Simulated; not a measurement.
**RASSCF(2,3)/MINI (max holes 2, max particles 2, ras orbitals (0, 2, 1)) run of CH7B2FSi (SMILES BCB[SiH2]F)**

Aim: the vertical ionisation energy of CH7B2FSi at RASSCF(2,3)/MINI (max holes 2, max particles 2, ras orbitals (0, 2, 1)), from 2 runs. 

Program for the calculation: unnamed code.

## Step 1: The structure to begin with

CH7B2FSi: 12 atoms, total charge 0, spin state singlet. SMILES: `BCB[SiH2]F`. The coordinates come from a PBE0-D4/def2-TZVP relaxation. This is one conformer, not always the lowest.

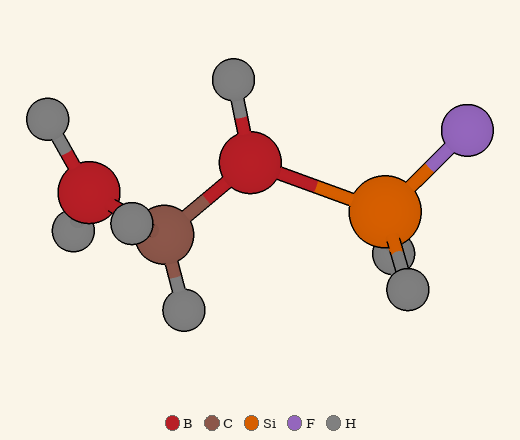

Viewed from a chosen angle; boron red, carbon brown, silicon orange, fluorine purple, hydrogen grey.

## Step 2: Energy and forces at RASSCF(2,3)/MINI (max holes 2, max particles 2, ras orbitals (0, 2, 1))

in.yaml

```yaml
crystal:
  periodic: [false, false, false]
  atoms:
    - {symbol: B, position_ang: [-0.096800, 1.580400, 1.453500]}
    - {symbol: C, position_ang: [0.294300, 0.130800, 1.074300]}
    - {symbol: B, position_ang: [0.540500, 0.076900, -0.461800]}
    - {symbol: Si, position_ang: [-0.419900, -1.308700, -1.552200]}
    - {symbol: F, position_ang: [-0.070700, -1.264600, -3.120400]}
    - {symbol: H, position_ang: [-1.195800, 1.841100, 1.848600]}
    - {symbol: H, position_ang: [0.699900, 2.462200, 1.316500]}
    - {symbol: H, position_ang: [-0.342600, -0.657200, 1.476800]}
    - {symbol: H, position_ang: [1.338400, 0.021300, 1.425400]}
    - {symbol: H, position_ang: [1.303700, 0.861800, -0.948600]}
    - {symbol: H, position_ang: [-0.080300, -2.673800, -1.059300]}
    - {symbol: H, position_ang: [-1.893800, -1.125500, -1.418800]}
basis:
  gaussian: {orbitals: MINI.json}
correlation:
  active_space: {ras: {orbitals: [0, 2, 1], electrons: 2, max_holes: 2, max_particles: 2}}
  electrons: all
output: {forces: true}
```

The basis set MINI is read from a file made from the Basis Set Exchange's data (not shown).

The run is started by

```bash
$ dft run in.yaml --threads 1 --pin off --max-ram 2610MiB --events-out events.jsonl --progress --plain --runs-dir runs
```

Output:

```text
Warning: RAYON_NUM_THREADS=1 ignored (pool sized by the plan → 1); use --threads N
Functional definition: HF
  name "HF"
  exchange = exact_x
  correlation = 0
488 factors; integrals over basis functions are off by at most 1.1e-4 eV
mean field evaluation 1: about -12968.2523 eV, gradient 1.7e1 eV
mean field evaluation 2: about -12968.3736 eV, gradient 1.7e1 eV
mean field evaluation 4: about -12970.0107 eV, gradient 1.3e0 eV
mean field evaluation 8: about -12970.0229 eV, gradient 2.3e-2 eV
mean field -12970.02288984 eV, -476.6395498043 hartree, gradient 3.0e-6 eV, S^2 0.000000; 0 other end points of the search recorded, 0 dependent functions left out
reference -12970.02288984 eV, -476.6395498043 hartree; 23, 23 occupied and 13, 13 virtual orbitals, 488 factors
state -12970.30793797 eV, -476.6500251298 hartree
the calculation of the forces begins
Total energy: -12970.30793797 eV, -476.6500251298 hartree
Atom 0 at    -0.096800     1.580400     1.453500 Å, force     0.079488    -0.929345     0.165847 eV/Å
Atom 1 at     0.294300     0.130800     1.074300 Å, force    -0.242029     0.504505    -0.880867 eV/Å
Atom 2 at     0.540500     0.076900    -0.461800 Å, force    -0.773862    -0.863657     0.314789 eV/Å
Atom 3 at    -0.419900    -1.308700    -1.552200 Å, force     0.350367     0.182137    -0.752114 eV/Å
Atom 4 at    -0.070700    -1.264600    -3.120400 Å, force     0.525900     0.104294    -2.219256 eV/Å
Atom 5 at    -1.195800     1.841100     1.848600 Å, force    -3.147231     0.793602     1.154417 eV/Å
Atom 6 at     0.699900     2.462200     1.316500 Å, force     2.274895     2.454408    -0.451528 eV/Å
Atom 7 at    -0.342600    -0.657200     1.476800 Å, force    -1.818418    -2.126640     1.072115 eV/Å
Atom 8 at     1.338400     0.021300     1.425400 Å, force     2.686266    -0.383695     1.226384 eV/Å
Atom 9 at     1.303700     0.861800    -0.948600 Å, force     1.895035     2.046302    -1.207300 eV/Å
Atom 10 at    -0.080300    -2.673800    -1.059300 Å, force     0.483658    -2.095187     1.068689 eV/Å
Atom 11 at    -1.893800    -1.125500    -1.418800 Å, force    -2.314069     0.313277     0.508823 eV/Å
Dipole moment:     0.117083    -0.062089     0.369762 e Å
```

Run time: 4.2 s. Hardware: 1 thread of Intel Xeon at 2.50GHz (Skylake/Cascade Lake), shared host.

## Step 3: The doublet cation at the same level

in.yaml, as its differences from that of step 2:

```diff
@@ -17,4 +17,6 @@
   gaussian: {orbitals: MINI.json}
+total_charge: 1
+magnetization: {spin_polarized: false, initial_magnetization: 1}
 correlation:
-  active_space: {ras: {orbitals: [0, 2, 1], electrons: 2, max_holes: 2, max_particles: 2}}
+  active_space: {ras: {orbitals: [0, 2, 1], electrons: 1, max_holes: 2, max_particles: 2}}
   electrons: all
```

The basis set MINI is read from a file made from the Basis Set Exchange's data (not shown).

The run is started by

```bash
$ dft run in.yaml --threads 1 --pin off --max-ram 2610MiB --events-out events.jsonl --progress --plain --runs-dir runs
```

Output:

```text
Warning: RAYON_NUM_THREADS=1 ignored (pool sized by the plan → 1); use --threads N
[... 4 set-up lines as earlier in the session ...]
486 factors; integrals over basis functions are off by at most 1.2e-4 eV
mean field evaluation 1: about -12955.0055 eV, gradient 2.2e1 eV
mean field evaluation 2: about -12955.1142 eV, gradient 2.2e1 eV
mean field evaluation 4: about -12957.9212 eV, gradient 2.8e0 eV
mean field evaluation 8: about -12957.9994 eV, gradient 2.3e-1 eV
mean field -12957.99943603 eV, -476.1976960266 hartree, gradient 2.8e-6 eV, S^2 0.750000; 0 other end points of the search recorded, 0 dependent functions left out
reference -12957.99943603 eV, -476.1976960266 hartree; 23, 22 occupied and 13, 14 virtual orbitals, 486 factors
state -12957.99943603 eV, -476.1976960266 hartree
the calculation of the forces begins
Total energy: -12957.99943603 eV, -476.1976960266 hartree
Atom 0 at    -0.096800     1.580400     1.453500 Å, force    -0.271701     0.207811     0.415849 eV/Å
Atom 1 at     0.294300     0.130800     1.074300 Å, force    -0.827408    -1.172249    -2.841509 eV/Å
Atom 2 at     0.540500     0.076900    -0.461800 Å, force     0.535432     1.433784     4.091614 eV/Å
Atom 3 at    -0.419900    -1.308700    -1.552200 Å, force    -1.100479    -2.218147    -3.714805 eV/Å
Atom 4 at    -0.070700    -1.264600    -3.120400 Å, force     0.608956     0.462159    -1.106934 eV/Å
Atom 5 at    -1.195800     1.841100     1.848600 Å, force    -3.329441     0.692231     1.248170 eV/Å
Atom 6 at     0.699900     2.462200     1.316500 Å, force     2.426891     2.535929    -0.518236 eV/Å
Atom 7 at    -0.342600    -0.657200     1.476800 Å, force    -2.029877    -2.289899     1.576454 eV/Å
Atom 8 at     1.338400     0.021300     1.425400 Å, force     3.189447    -0.578359     1.271748 eV/Å
Atom 9 at     1.303700     0.861800    -0.948600 Å, force     2.323857     2.178558    -2.681516 eV/Å
Atom 10 at    -0.080300    -2.673800    -1.059300 Å, force     1.263359    -2.366687     1.529919 eV/Å
Atom 11 at    -1.893800    -1.125500    -1.418800 Å, force    -2.789037     1.114867     0.729246 eV/Å
Dipole moment:     0.131331    -0.175687     0.379928 e Å
```

Run time: 3.3 s. Hardware: 1 thread of Intel Xeon at 2.50GHz (Skylake/Cascade Lake), shared host.

## Step 4: What came out

Level: RASSCF(2,3)/MINI (max holes 2, max particles 2, ras orbitals (0, 2, 1)).

| quantity | value |
| --- | --- |
| singlet CH7B2FSi: total energy | -476.65003 Eh |
| singlet CH7B2FSi: dipole moment (correlated density) | 1.89 D |
| singlet CH7B2FSi: largest force on an atom | 3.445 eV/Å |
| doublet cation: total energy | -476.19770 Eh |
| doublet cation: largest force on an atom | 4.464 eV/Å |
| vertical ionisation energy (to the doublet cation) | 12.309 eV |

In words: The vertical ionisation energy comes to 12.31 eV (1188 kJ/mol). The largest force (singlet CH7B2FSi) is 3.44 eV/Å: the shape isn't a stationary point for this species at this level. In a minimal basis such a difference can be off by several eV, whatever the method.
